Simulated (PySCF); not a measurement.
# C2H8AsGeNO: NMR shielding calculation

The run: NMR shielding calculation of C2H8AsGeNO. Method and program: GIAO PBE0/pcSseg-1 NMR shielding, non-relativistic, gas phase (PySCF 2.14.0).

Some settings of this run were made unusual or wrong on purpose. The geometry comes from this level: GFN2-xTB, altered.

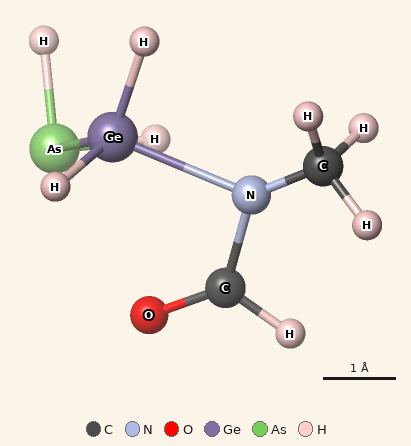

Fig. 1: The structure as given in the input (ball-and-stick view, seen at a tilt). Sticks mark near contacts. Bond lengths as drawn: As–Ge 2.38 Å, As–H 1.50 to 1.51 Å, C–H 1.09 to 1.10 Å, C–N 1.15 to 1.50 Å, C–O 1.22 Å, Ge–H 1.52 to 1.54 Å and Ge–N 2.10 Å.

**Input file**
```
{"job": {"kind": "nmr", "xc": "PBE0", "basis": "pcSseg-1", "pop": false, "scf": {"guess": "random", "max_cycle": 80}}, "charge": 0, "multiplicity": 1}
C     -1.563276    -0.858894    -0.763174
N     -0.879022    -0.128937    -0.191097
C     -0.798243     1.364700    -0.182452
O     -0.025688     2.114224     0.397601
Ge     0.759900    -0.355841     1.108842
As     2.674639     0.865828     0.396675
H     -2.543256    -0.409512    -0.932424
H     -1.128870    -1.127972    -1.730573
H     -1.684989    -1.765324    -0.172027
H     -1.601067     1.748408    -0.835562
H      0.172592    -0.027997     2.469537
H      0.666929    -1.887271     1.012743
H      2.258414     0.671973    -1.029514
H      3.520198    -0.386347     0.286239
```

The first line tells a small driver script what to run in PySCF; the rest is the geometry in Å.

Run on 1 CPU thread, shared host.

Command:
```bash
OMP_NUM_THREADS=1 python <driver script> task.json out
```

**The program's output**
```
start from random orthonormal orbitals
final grid: 113704 points
cycle   1  E = -4184.4478685189  dE = -2.822e+03  |g| = 7.663e+01  |ddm| = 1.916e+02
cycle   2  E = -3589.1031961738  dE =  5.953e+02  |g| = 3.867e+01  |ddm| = 7.530e+01
cycle   3  E = -4082.5889044638  dE = -4.935e+02  |g| = 3.412e+01  |ddm| = 7.596e+01
cycle   4  E = -4487.6843784816  dE = -4.051e+02  |g| = 1.246e+01  |ddm| = 3.457e+01
cycle   5  E = -4388.3187271061  dE =  9.937e+01  |g| = 1.652e+01  |ddm| = 3.700e+01
cycle   6  E = -4502.2505682985  dE = -1.139e+02  |g| = 9.840e+00  |ddm| = 3.571e+01
cycle   7  E = -4516.4271319384  dE = -1.418e+01  |g| = 5.100e+00  |ddm| = 8.647e+00
cycle   8  E = -4504.0301003704  dE =  1.240e+01  |g| = 7.508e+00  |ddm| = 1.208e+01
cycle   9  E = -4522.1810293591  dE = -1.815e+01  |g| = 1.364e+00  |ddm| = 1.036e+01
cycle  10  E = -4521.8692837303  dE =  3.117e-01  |g| = 1.627e+00  |ddm| = 2.064e+00
cycle  11  E = -4522.4585322359  dE = -5.892e-01  |g| = 5.570e-01  |ddm| = 1.458e+00
cycle  12  E = -4522.4808804461  dE = -2.235e-02  |g| = 4.197e-01  |ddm| = 6.511e-01
cycle  13  E = -4522.5149418794  dE = -3.406e-02  |g| = 1.160e-01  |ddm| = 3.444e-01
cycle  14  E = -4522.5169684730  dE = -2.027e-03  |g| = 2.042e-02  |ddm| = 1.089e-01
cycle  15  E = -4522.5170576747  dE = -8.920e-05  |g| = 5.264e-03  |ddm| = 2.278e-02
cycle  16  E = -4522.5170646502  dE = -6.976e-06  |g| = 1.473e-03  |ddm| = 6.391e-03
cycle  17  E = -4522.5170652028  dE = -5.525e-07  |g| = 3.267e-04  |ddm| = 1.827e-03
cycle  18  E = -4522.5170652340  dE = -3.124e-08  |g| = 8.653e-05  |ddm| = 4.899e-04
cycle  19  E = -4522.5170652363  dE = -2.346e-09  |g| = 2.649e-05  |ddm| = 1.308e-04
cycle  20  E = -4522.5170652365  dE = -1.928e-10  |g| = 5.360e-06  |ddm| = 3.683e-05
converged SCF energy = -4522.5170652365

GIAO shielding tensors (ppm)
atom      isotropic    diamagn.    paramagn.     s11        s22        s33       span
  0 C      161.266     245.007     -83.742    136.275    155.806    191.716     55.441
  1 N       55.743     341.220    -285.477   -122.771     99.485    190.514    313.285
  2 C       -3.096     247.286    -250.382    -64.544     -5.744     61.001    125.545
  3 O     -108.814     402.712    -511.527   -376.941   -182.515    233.013    609.955
  4 Ge    1341.966    2756.537   -1414.571   1155.406   1349.352   1521.141    365.735
  5 As    1935.300    2876.834    -941.533   1768.421   1980.281   2057.199    288.778
  6 H       26.373      28.663      -2.291     22.042     24.709     32.368     10.326
  7 H       26.950      29.319      -2.369     19.748     25.463     35.640     15.892
  8 H       26.900      29.324      -2.424     20.700     25.882     34.119     13.419
  9 H       23.128      29.083      -5.955     21.333     22.068     25.983      4.650
 10 H       26.166      29.291      -3.125     19.870     21.338     37.289     17.419
 11 H       26.366      30.065      -3.698     20.506     21.738     36.856     16.350
 12 H       29.580      29.978      -0.398     21.765     26.059     40.917     19.152
 13 H       29.313      28.904       0.408     21.259     23.945     42.733     21.475
```

**What the run reported**

```json
{"quantity": "outcome", "value": "converged"}
{"quantity": "total energy", "value": "−4522.517065 hartree"}
{"quantity": "HOMO", "value": "−6.45 eV"}
{"quantity": "LUMO", "value": "−0.58 eV"}
{"quantity": "dipole moment", "value": "2.05 D"}
{"quantity": "isotropic shielding, C", "value": "−3.1 to 161.3 ppm"}
{"quantity": "isotropic shielding, N", "value": "55.7 ppm"}
{"quantity": "isotropic shielding, O", "value": "−108.8 ppm"}
{"quantity": "isotropic shielding, Ge", "value": "1342.0 ppm"}
{"quantity": "isotropic shielding, As", "value": "1935.3 ppm"}
{"quantity": "wall time", "value": "46 s"}
{"quantity": "peak memory", "value": "0.86 GiB"}
```

Some settings of this run were drawn to be unusual or wrong. It converged; results that depend on the unusual settings are not reference values. Spin–orbit coupling is left out, which matters for the heavy atoms.

Hardware used: one thread of Arm Neoverse V2. The machine was shared with other jobs.
